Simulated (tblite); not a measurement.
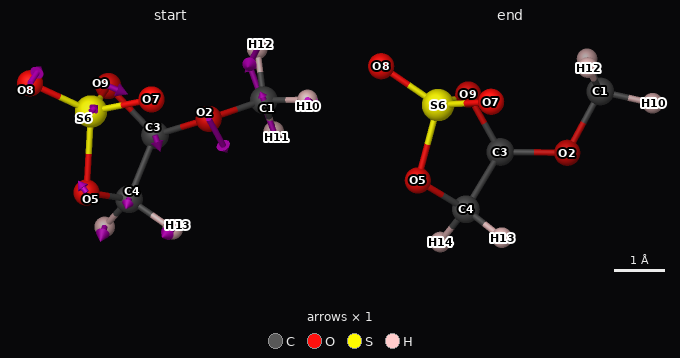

The structure of C$_{3}$H$_{5}$O$_{5}$S (multiplicity 2) before (left) and after (right) a relaxation, at one scale. The purple arrows give the displacements, at their true length.

Style: ball-and-stick. Shown at a tilt.

Level of theory: GFN2-xTB geometry optimisation, gas phase in tblite 0.8.0. 

Question: Describe what moved and what it gained.

Answer: H11 moves most after the best rigid fit: 1.57 Å. Largest moves by element: H 1.57 Å, O 1.13 Å, C 0.36 Å, S 0.24 Å. Some distances before and after: O2–S6 2.615 → 3.285 Å, O5–S6 1.683 → 1.603 Å, S6–O7 1.496 → 1.421 Å, S6–O9 1.699 → 1.632 Å. Bond angles that change, for instance: O2–C3–O9 103.1° → 118.5°, O2–C3–C4 106.9° → 115.4°, C3–O9–S6 97.2° → 105.2°. Among other motions, torsion angles change about O2–C3 by about 95°. After 125 geometry steps the energy has fallen by 169.6 kJ/mol. The run took 0.84 s on 1 thread of Arm Neoverse V1, on a shared host.
